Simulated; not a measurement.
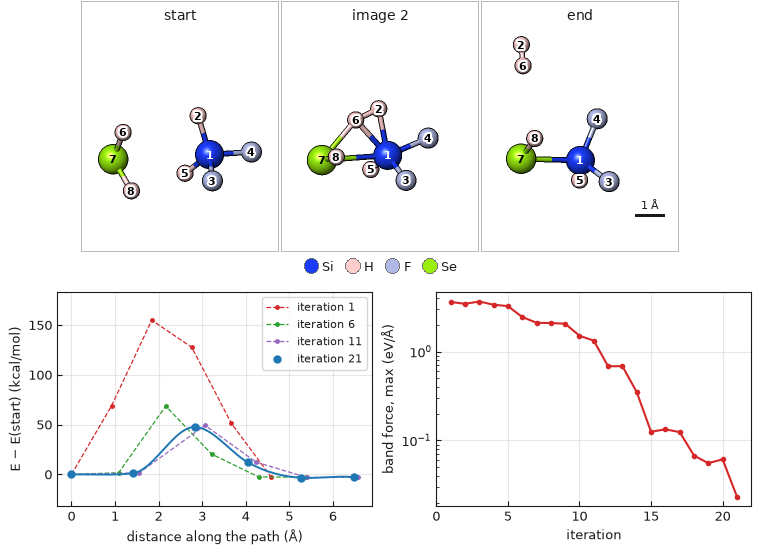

NEB run on SiH4SeF2, made up of SiH2F2 and H₂Se. Images are numbered from 0 (start) to 5 (end). The plot follows the band through its iterations. The picture is a ball-and-stick view, seen at a tilt.

Theory: RKS CAM-B3LYP-D4/def2-SVPD.

Input file:
```yaml
crystal:
  periodic: [false, false, false]
  atoms:
    - {symbol: Si, position_ang: [-0.898734, -0.899338, -0.367332]}
    - {symbol: H, position_ang: [-0.926473, -0.809088, 1.102527]}
    - {symbol: F, position_ang: [-1.080323, 0.552470, -0.989135]}
    - {symbol: F, position_ang: [-2.166261, -1.745384, -0.821575]}
    - {symbol: H, position_ang: [0.295407, -1.534416, -0.950135]}
    - {symbol: H, position_ang: [1.234793, 1.666901, 1.700616]}
    - {symbol: Se, position_ang: [2.028045, 0.951102, 0.695464]}
    - {symbol: H, position_ang: [1.513545, 1.817752, -0.370431]}
basis:
  gaussian: {orbitals: def2-SVPD}
hamiltonian: {xc: {name: CAM-B3LYP}, dispersion: d4}
neb:
  images: 4
  climbing: immediate
  max_iterations: 60
  initial_path: idpp
  final_atoms:
    - {symbol: Si, position_ang: [0.045801, -0.495124, -1.213628]}
    - {symbol: H, position_ang: [-0.798937, 0.064727, 3.232138]}
    - {symbol: F, position_ang: [-0.369535, 0.191425, -2.580325]}
    - {symbol: F, position_ang: [-1.297667, -0.630994, -0.383825]}
    - {symbol: H, position_ang: [0.596756, -1.833298, -1.481324]}
    - {symbol: H, position_ang: [-0.402489, 0.075541, 2.599415]}
    - {symbol: Se, position_ang: [1.566734, 0.735813, -0.107018]}
    - {symbol: H, position_ang: [0.659338, 1.891910, -0.065431]}
```

Command:
```bash
dft run in.yaml --threads 4 --pin off --events-out ev --progress --plain --max-ram 9574MiB
```

> Did the band converge, and can the barrier be trusted?

The run is converged, with reservations. The band converged in 21 iterations. The largest component of the band force went from 3.6 to 0.023 eV/Å. The climbing image converged on the top of the path. Its curvatures weren't checked. The largest force component is 1.23 eV/Å at the start and 1.41 eV/Å at the end; unless such forces sit on atoms held in place, that end is no minimum, and the barrier measured from it can be far off. The first iteration put the highest image at 155.0 kcal/mol. The highest point, image 2, lies 47.7 kcal/mol above the start and 50.5 kcal/mol above the end; the end is at −2.8 kcal/mol relative to the start. Image 4 lies below both ends, at −3.3 kcal/mol, so an end isn't at the bottom of its valley.

Limits of the set-up: the start holds two separate molecules, 3.0 Å apart at their closest, whose relative position is a soft coordinate.

The run behind this (8 atoms in its input) needed 4.6 min of wall time on 4 threads of Intel Xeon Platinum 8488C. The host was shared with other jobs. The program was a development build.
